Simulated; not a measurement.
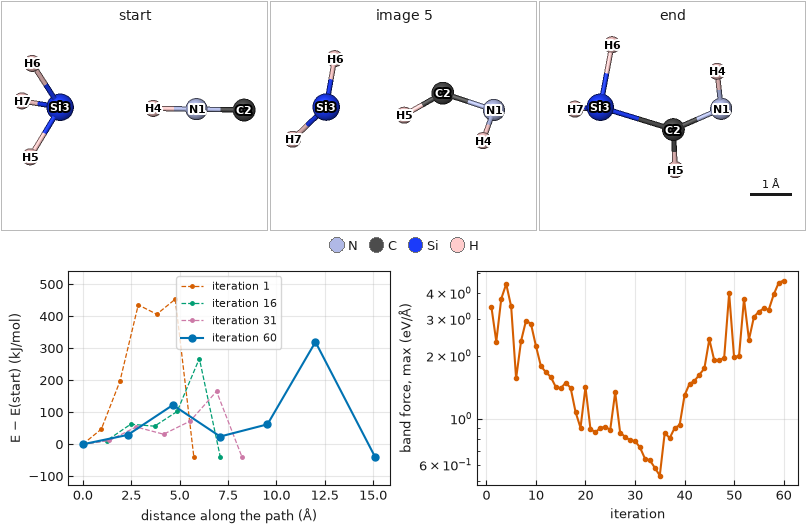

A nudged-elastic-band calculation for CH4NSi (charge −1), made up of CHN and SiH₃. Images are numbered from 0 (start) to 6 (end). The plot follows the band through its iterations. The picture is a ball-and-stick view, seen face on.

Level of theory: RKS B3LYP/6-31G. Set-up: 5 movable images; climbing image; force threshold 0.03 eV/Å; iteration limit 60; starting path by straight interpolation.

Question: Judge this run.

Answer: The result isn't final. The band hadn't converged when the run stopped after 60 iterations. The largest component of the band force went from 3.4 to 4.6 eV/Å. The barrier read from it is provisional: over the last two iterations the highest image moved from 292.2 kJ/mol to 319.8 kJ/mol. The straight starting path can push atoms close together and costs iterations. The first iteration put the highest image at 453.5 kJ/mol. The highest point, image 5, lies 319.8 kJ/mol above the start and 359.3 kJ/mol above the end; the end is at −39.5 kJ/mol relative to the start. The profile has 2 maxima (images 2, 5) with a dip at image 3 (+24.3 kJ/mol), which on an unconverged band is provisional.

Limits of the set-up: the start holds two separate molecules, 2.3 Å apart at their closest, whose relative position is a soft coordinate and is computed without a dispersion correction; the basis has no polarisation functions, which atoms past neon need; the basis has no diffuse functions, which an anion needs.

Timing: the B3LYP/6-31G path search behind this (7 atoms in its input) lasted 4.8 min of wall time on one thread (processor not recorded). The command was `dft run input.yaml --threads 1 --pin off --max-ram 2048MiB --backend cpu --events-out ev --progress --plain --runs-dir out`. The program was a development build.
